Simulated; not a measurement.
# ZrSe₂: electron bands

A single layer of ZrSe₂ with a hexagonal cell, 3.2 Å from its lowest to its highest nuclei, a = 3.764 Å in the plane. The bands below were taken from a PBE calculation by the program (a plane-wave cutoff of 420 eV and 6 × 6 × 1 k-points). Dots are the computed points. Zero is the top of the valence band.

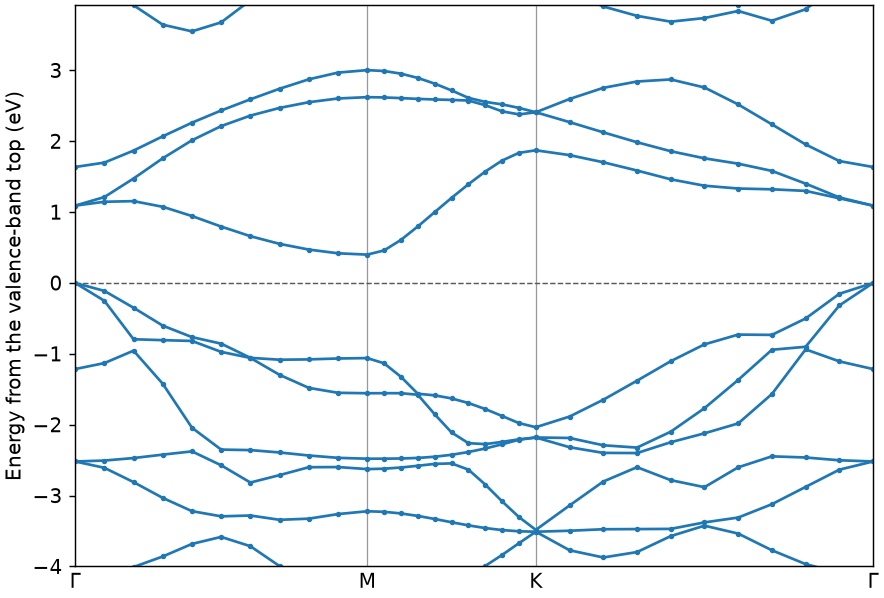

**Where on the path is the highest filled state?** At Γ.

**Where is the bottom of the conduction band?** At M.

**Is the gap on this path direct, and how large is it?** Indirect, 0.40 eV; the smallest vertical gap is 1.09 eV.

Gaps from PBE tend to fall short of measured ones, often by a third or more. The run leaves out spin–orbit coupling, which splits some of these bands by up to a few tenths of an eV.

The run (SCF and bands, PBE, ZrSe2, 3 atoms, k-mesh 6×6×1, cutoff 420 eV) took 3.4 s on 4 threads of Arm Neoverse V1, shared host.
